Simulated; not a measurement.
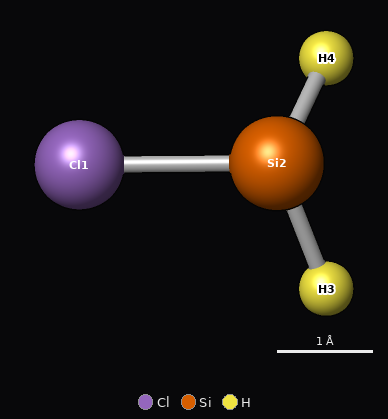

**Figure 1.** The structure (ball-and-stick view, seen at a tilt; atoms are numbered from 1 in the order of the input).

SiH2Cl: single-point calculation

System: SiH2Cl, multiplicity 2.
Method: B3LYP/def2-SVP, UKS.

The geometry was optimised with B3LYP/def2-SVP.

## Input
```yaml
crystal:
  periodic: [false, false, false]
  atoms:
    - {symbol: Cl, position_ang: [-2.311715, 1.218934, -0.292181]}
    - {symbol: Si, position_ang: [-0.421860, 0.613822, -0.923443]}
    - {symbol: H, position_ang: [-0.566908, -0.229608, -2.149349]}
    - {symbol: H, position_ang: [0.403183, 1.825952, -1.215527]}
basis:
  gaussian: {orbitals: def2-SVP}
magnetization: {spin_polarized: true, initial_magnetization: 1}
hamiltonian: {xc: {name: B3LYP}}
```

Launch command:
```bash
dft run input.yaml --threads 1 --pin off --max-ram 3480MiB --events-out events.jsonl --progress --plain --runs-dir runs
```

## The program's output
```
Functional definition: B3LYP
  name "B3LYP"
  parameter a0 = 0.2
  parameter ax = 0.72
  parameter ac = 0.81
  exchange = (1 - a0 - ax)*slater_x + ax*b88_x + a0*exact_x
  correlation = (1 - ac)*vwn_rpa_c + ac*lyp_c
431 factors; integrals over basis functions are off by at most 8.8e-4 eV
mean field evaluation 1: about -20426.6438 eV, gradient 7.0e0 eV
mean field evaluation 2: about -20426.8618 eV, gradient 4.6e0 eV
mean field evaluation 4: about -20426.9814 eV, gradient 2.3e-1 eV
mean field evaluation 8: about -20426.9974 eV, gradient 4.4e-3 eV
mean field evaluation 16: about -20426.9974 eV, gradient 2.4e-5 eV
mean field -20426.99739156 eV, -750.6783082237 hartree, gradient 2.4e-5 eV, S^2 0.751248; 0 other end points of the search recorded, 0 dependent functions left out
reference -20426.99758260 eV, -750.6783152441 hartree; 17, 16 occupied and 29, 30 virtual orbitals, 431 factors
Total energy: -20426.99758260 eV, -750.6783152441 hartree
```

## Results in brief

```csv
quantity,value
outcome,converged
total energy,−750.678315 hartree
basis functions,46
⟨S²⟩,0.751
SCF solution under orbital rotations,stable
hardware,"1 thread of Arm Neoverse V2, 112 GiB of memory available, shared host"
wall time,1.1 s
peak memory,0.097 GiB
```
